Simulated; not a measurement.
CH₆FGeNS: several calculations on one system

## 1. Relaxation

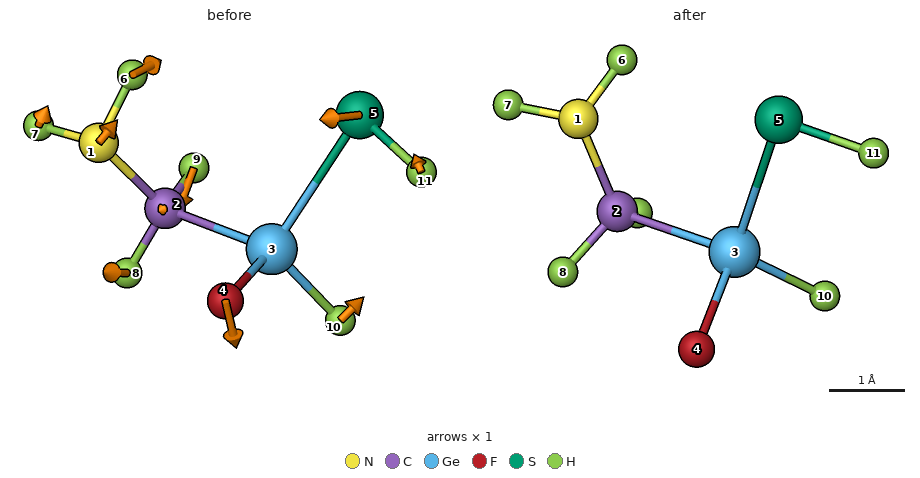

The structure of CH₆FGeNS before (left) and after (right) a relaxation, at one scale. The orange arrows give the displacements, at their true length.

The picture is a ball-and-stick view, seen at a tilt.

The run was meant to prepare an end point of a later path (inversion) calculation, from a guessed geometry; whether the relaxed structure still is that end point isn't judged here.

The calculation used RKS PBE/def2-SVP. Set-up: no spin polarisation; force threshold 0.015 eV/Å; at most 40 steps.

Question: What changed between the two?

Answer: The largest moves after the best rigid fit, 0.79 Å, are those of F4 and S5. By element the largest moves are F 0.79 Å, S 0.79 Å, H 0.69 Å, N 0.44 Å, C 0.14 Å, Ge 0.06 Å. Some distances before and after: N1–H7 1.092 → 1.027 Å, Ge3–H10 1.505 → 1.556 Å, C2–H8 1.064 → 1.110 Å, C2–Ge3 1.933 → 1.978 Å. Bond angles that change, for instance: N1–C2–H9 109.2° → 117.2°, C2–N1–H7 104.4° → 111.4°, F4–Ge3–H10 110.9° → 103.9°. Among other motions, groups turn about C2–Ge3 by about 50°, Ge3–S5 by about 30°. The energy falls by 31.8 kJ/mol in 25 geometry steps. The largest force component goes from 2 to 0.0061 eV/Å. Cost: 75 s on 2 threads of Intel(R) Xeon(R) Platinum 8175M CPU @ 2.50GHz (Skylake/Cascade Lake), on a shared host, peak memory 0.21 GiB.

## 2. Relaxation

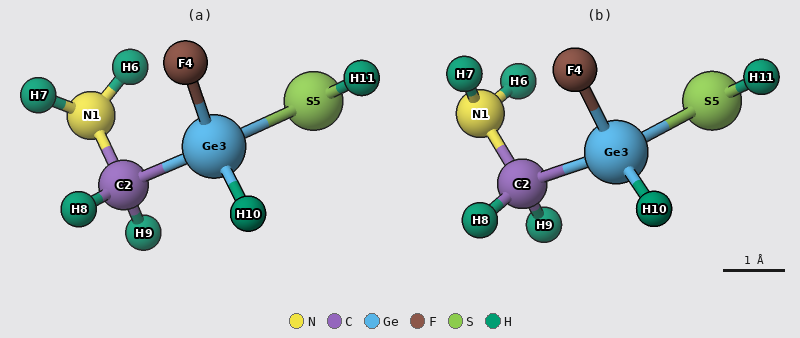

The structure of CH6FGeNS before (left) and after (right) a relaxation, at one scale.

Style: ball-and-stick. Shown at a tilt.

The run was meant to prepare an end point of a later path (inversion) calculation, from a guessed geometry; whether the relaxed structure still is that end point isn't judged here.

Method: RKS PBE/def2-SVP. Set-up: no spin polarisation; force threshold 0.015 eV/Å; at most 40 steps.

### Summarise the run.

The energy falls by 11.3 kcal/mol in 13 geometry steps. Largest force component: 1.9 eV/Å at the start, 0.0081 eV/Å at the end. H7 moves most after the best rigid fit: 0.65 Å. By element the largest moves are H 0.65 Å, N 0.24 Å, F 0.21 Å, Ge 0.11 Å, C 0.05 Å, S 0.05 Å. Near-neighbour distances that change, for instance: N1–H7 1.092 → 1.029 Å, C2–Ge3 1.933 → 1.992 Å, Ge3–H10 1.505 → 1.559 Å, C2–H8 1.064 → 1.111 Å. Among the angles between lasting bonds that change: C2–Ge3–H10 111.0° → 123.6°, C2–Ge3–F4 111.0° → 102.0°, F4–Ge3–H10 110.9° → 103.8°. Among other motions, groups turn about N1–C2 by about 50°. The run took 44 s on 2 threads of Intel(R) Xeon(R) Platinum 8175M CPU @ 2.50GHz (Skylake/Cascade Lake), with other jobs on the host, peak memory 0.2 GiB.

## 3. Path

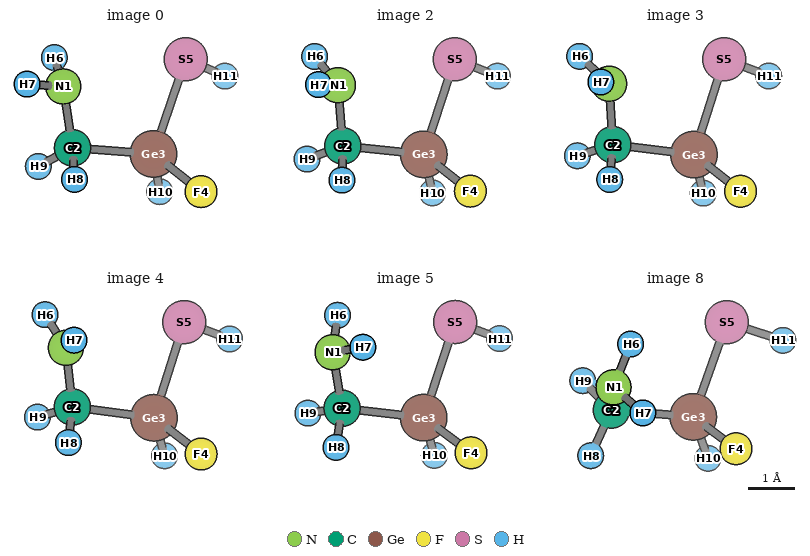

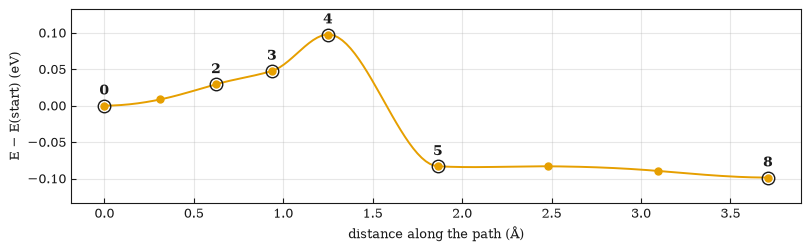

NEB run on CH6FGeNS. Images are numbered from 0 (start) to 8 (end). A ball-and-stick model, seen at a tilt.

Method: RKS PBE/def2-SVP. Settings: 7 movable images; climbing image; force threshold 0.05 eV/Å; iteration limit 60; starting path by image-dependent pair potential.

> Read off the barrier and say what moves.

Forward barrier 0.098 eV, backward barrier 0.196 eV, with image 4 at the top; the reaction energy is −0.099 eV. The motion is an umbrella inversion at N1. No bond forms or breaks between the ends. Among the angles between lasting bonds that change up to the highest image: H6–N1–H7 107.0° → 117.7°, C2–N1–H6 111.1° → 120.6°. The band is converged.

Cost: 4.4 min on 2 threads of Intel(R) Xeon(R) Platinum 8175M CPU @ 2.50GHz (Skylake/Cascade Lake), on a shared host, peak memory 0.2 GiB.
